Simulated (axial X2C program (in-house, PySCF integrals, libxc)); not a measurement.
**Relativistic diatomic calculation for RbBr**

RbBr. The reference is closed-shell RbBr; the roots are vertical excitation energies. The distance is the PBE0 minimum at charge 0. Computed at this level: EOM-EE-CCSD, two-component X2C with atomic mean-field Coulomb and Gaunt terms, Rb dyall-acv3z, Br dyall-acv3z (cores contracted) (axial X2C program (in-house, PySCF integrals, libxc)).

### Input file
```
{"zs": [37, 35], "q": 0, "bas": ["dyall-acv3z", "dyall-acv3z"], "r0": 3.24, "eom": "ee", "thr": -2.0, "nmax": 88}
```

The line is the task of a batch: nuclear charges, charge, bases, a first guess of the distance and further settings. This report covers the levels named above. The log is that of the reference distance 2.946 Å.

Hardware: 1 thread of Arm Neoverse V2, 24 GiB of memory available, shared host.

Launched within a batch (the task file carries these settings):
```bash
python <driver script> task.json out
```

### Log
```
two-component X2C + atomic mean field  HF
basis functions 255  fitting functions 1349  grid points 5805
iter        total energy     max residual
   1      -5581.755133760     2.58e-01
   2      -5581.780790570     6.82e-03
   3      -5581.781221241     3.58e-03
   4      -5581.781267629     1.52e-03
   5      -5581.781272610     9.09e-05
   6      -5581.781272898     7.62e-05
   7      -5581.781272938     1.87e-05
   8      -5581.781272941     1.91e-06
converged
one-electron -8220.36470490  Coulomb 2599.18515959  exact exchange -191.01308068  xc functional 0.00000000  nuclear repulsion 232.61523698  atomic mean-field constant -2.20388393
correlated 16  virtual 326  natural virtual 88  E(MP2) -0.371374455  MP2 remainder -0.056548867
iter   CCSD correlation   residual
   1     -0.336856006   8.07e-02
   2     -0.342344983   2.11e-02
   3     -0.342590082   5.11e-03
   4     -0.342583386   1.84e-03
   5     -0.342580881   7.22e-04
   6     -0.342580430   3.37e-04
   7     -0.342580452   1.08e-04
   8     -0.342580814   3.35e-05
   9     -0.342580853   9.51e-06
  10     -0.342580793   3.37e-06
  11     -0.342580786   1.19e-06
(T) -0.007890896680147952  T1 0.0065  D1 0.0149  max T2 0.055
EOM-EE-CCSD roots
2*Omega      energy/Eh   energy/eV  one-particle weight
    0       0.17193974      4.6787      0.948
    0       0.17364462      4.7251      0.947
    0       0.18724378      5.0952      0.946
    0       0.18857853      5.1315      0.944
    0       0.22143780      6.0256      0.951
    2       0.17042168      4.6374      0.948
    2       0.17211364      4.6835      0.948
    2       0.18743961      5.1005      0.945
    2       0.22115713      6.0180      0.951
    4       0.17010839      4.6289      0.948
    4       0.22125238      6.0206      0.951
    4       0.22484881      6.1184      0.950
    6       0.22150256      6.0274      0.951
```

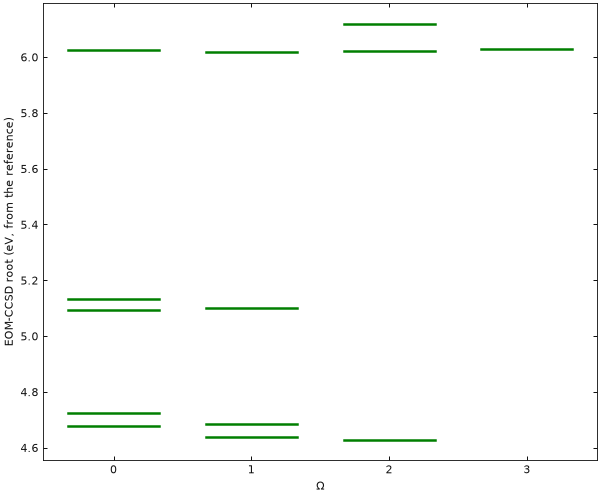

EOM-CCSD roots by Ω at 2.95 Å. The lowest has Ω = 2 and lies at 4.629 eV, with one-particle weight 0.95.

### Key numbers

```
                                                                                                          quantity                value
                                                                                                           outcome            converged
                                                                                   HF energy of the reference RbBr  −5581.78127 hartree
                                                                                  MP2 energy of the reference RbBr  −5582.15265 hartree
CCSD energy of the reference RbBr (with the MP2 share of the virtual spinors left out of the coupled-cluster step)  −5582.18040 hartree
                                                                              CCSD(T) energy of the reference RbBr  −5582.18829 hartree
                                          T1 diagnostic (spinor form; for a closed shell √2 times the usual value)                0.007
                                                                                                         wall time                 55 s
                                                                                                       peak memory                1 GiB
```
